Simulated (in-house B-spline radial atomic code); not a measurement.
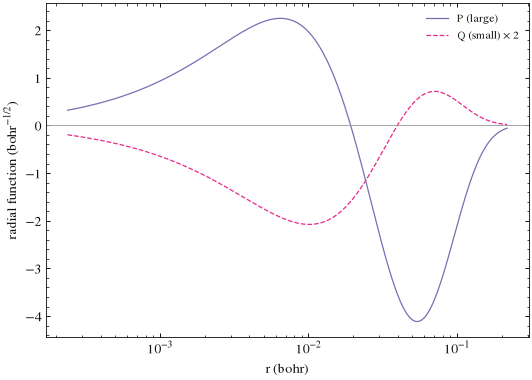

Po⁸⁰⁺ (Z = 84, 4 electrons) in the configuration [He] 2s2. Level of theory: Dirac-Hartree-Fock, average of configuration, Fermi nucleus, basis-set limit. Computed with an in-house B-spline radial code.

```
Z = 84
electrons = 4.0
configuration = [He] 2s2
hamiltonian = dirac
method = hf
spin_polarised = False
nucleus = fermi
rms_radius = 5.5628
mass_number = 209
atomic_mass = 208.982430361
speed_of_light = 137.035999084
```

The plot shows the large and small radial components of one occupied spinor.

Question: Which spinor (n, l, j) is it?

Answer: It is 2s1/2. The spinor has κ = −1: the large component has l = 0 and 1 radial node (r = 0.0192 bohr), the small one has l = 1. The small component carries 2.6 % of the norm; ⟨r⟩ = 0.0622 bohr and the eigenvalue is −26.05 keV. The nodes of P give n − l − 1 and its extent picks the shell; Q has as many nodes as P for κ < 0 and one more for κ > 0.

Timing: a run of the calculation behind this needed 0.19 s (wall time) on one thread (processor not recorded).
